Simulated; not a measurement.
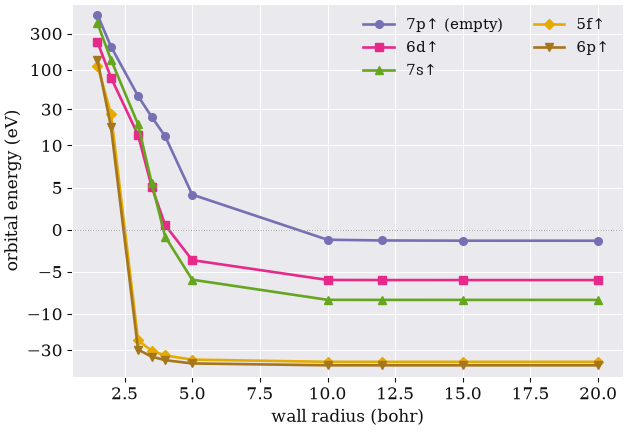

The neutral hassium atom in the configuration [Rn] 5f14 6d6 7s2 (high spin). It is put inside a hard spherical wall of varying radius. Level of theory: scalar-relativistic Kohn-Sham, PBE, spin-polarised, spherical densities, finite nucleus. Computed with the in-house radial solver. The plot shows the outer orbital energies (spin up), on a scale that is linear within ±10 eV and logarithmic beyond.

Describe the level shifts under confinement.

The levels rise as the wall closes in: 7p↑ goes from −1.31 eV at 20 bohr to 529.7 eV at 1.5 bohr and passes zero between 10 and 5 bohr. On compression 6d↑ drops below 7s↑ between 4 and 3.5 bohr and 5f↑ drops below 6p↑ between 2 and 1.5 bohr; in each crossing pair the level of higher l rises less. The fastest to rise is 7p↑ (by 531.0 eV), the slowest 5f↑ (by 156.5 eV): the wall presses hardest on the most extended orbitals.

Run times: 10 timed runs behind this took 0.4 to 0.49 s of wall time each (median 0.43 s), on one thread (processor not recorded).
